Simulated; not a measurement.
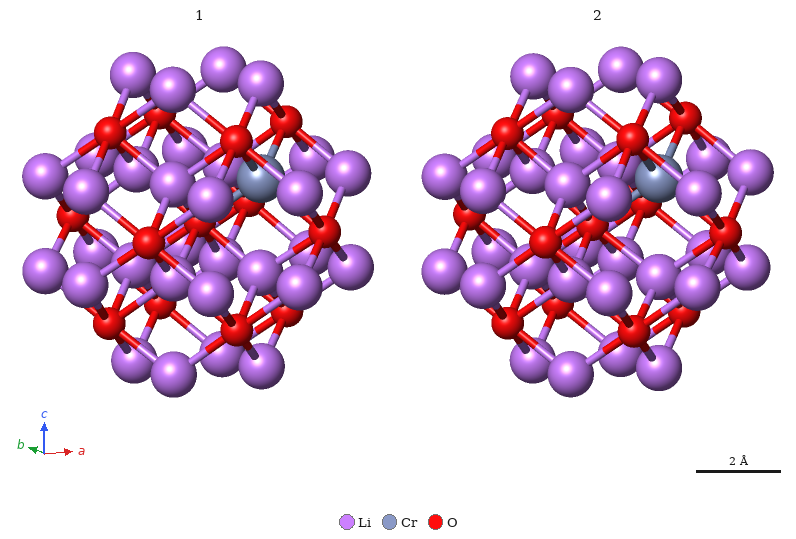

Two geometries of a defect cell of composition Li₆₃CrO₃₂, drawn at one scale. One is the start of a relaxation, the other its converged end. The picture is a ball-and-stick view of the atoms within 4.2 Å of the atom that moves most (axes of the cell of the calculation (origin shifted)), seen slightly off an axis.

The calculation used an electronic-structure code, DFT, PBEsol, PAW, plane waves. Settings: plane-wave cutoff 420 eV; k-point mesh 1 × 1 × 1; mesh shifted by (0.25, 0.25, 0.25); collinear spin; atoms relaxed in a fixed cell; force threshold 0.03 eV/Å; at most 80 steps.

> Which of the two is the end point?

Structure 2 is the relaxed one. The energy falls by 0.936 eV per cell of the calculation in 3 geometry steps. Largest force component: 1.4 eV/Å at the start, 0.005 eV/Å at the end. The atom that moves furthest is an O atom (0.16 Å roughly along [−2 1 −2]). By element the largest moves are O 0.16 Å, Li 0.12 Å, Cr 0.01 Å. The cell stays as it was. Among the contacts that change: Cr–O 1.945 → 2.096 Å, Li–O 2.055 → 1.912 Å, Li–Li 2.340 → 2.198 Å, Li–O 1.946 → 2.074 Å. Bond angles that change, for instance: O–Li–O 111.7° → 106.7°, O–Li–O 109.3° → 113.1°, O–Li–O 107.2° → 110.9°.

Time and hardware: the PBEsol relaxation behind this (96 atoms in its input) needed 4 s of wall time on one NVIDIA GB200 GPU, with 8 threads of Arm Neoverse V2. The command was `dft run in.yaml --threads 8 --pin off --max-ram 118750MiB --runs-dir r --events-out ev --progress --plain --backend cuda --devices 0, --max-vram 170GiB`. The host was shared with other jobs. The program was a development build.
